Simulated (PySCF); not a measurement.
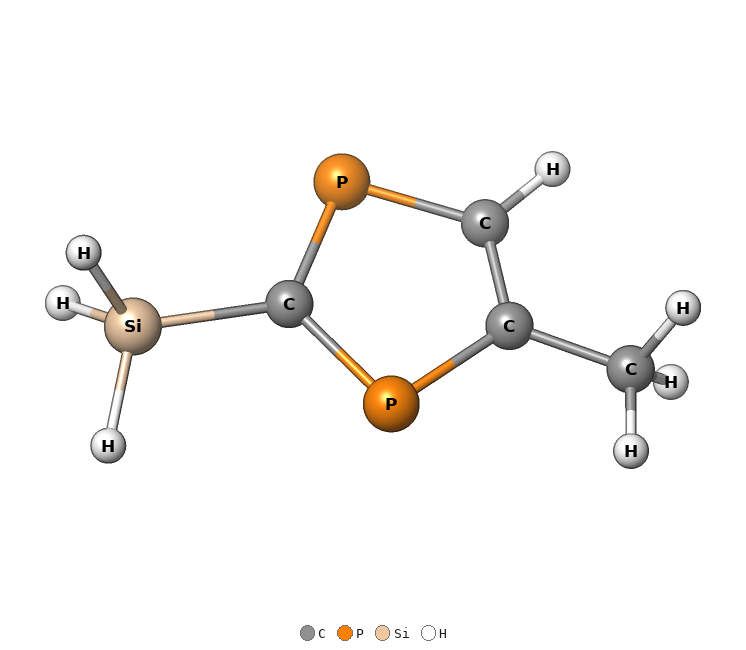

Charge −1, singlet. The computed structure is the end point of a GFN2-xTB optimisation. No frequency run is at hand to confirm it as a minimum. Properties computed with ωB97X-D/def2-SVPD, gas phase (PySCF 2.14.0).

Q: Estimate the HOMO energy (Kohn–Sham orbital).

A: −2.78 eV.

Q: Give the mean static polarisability at this level.

A: 139.0 bohr³.

The geometry is semi-empirical. Around P, Si such bond lengths and angles can be off by a tenth of an ångström or more and by several degrees, and values that hang on the shape move with them.

The TDDFT wB97X-D/def2-SVPD run behind this (14 atoms in its input) needed 23 s of wall time on one thread (processor not recorded).
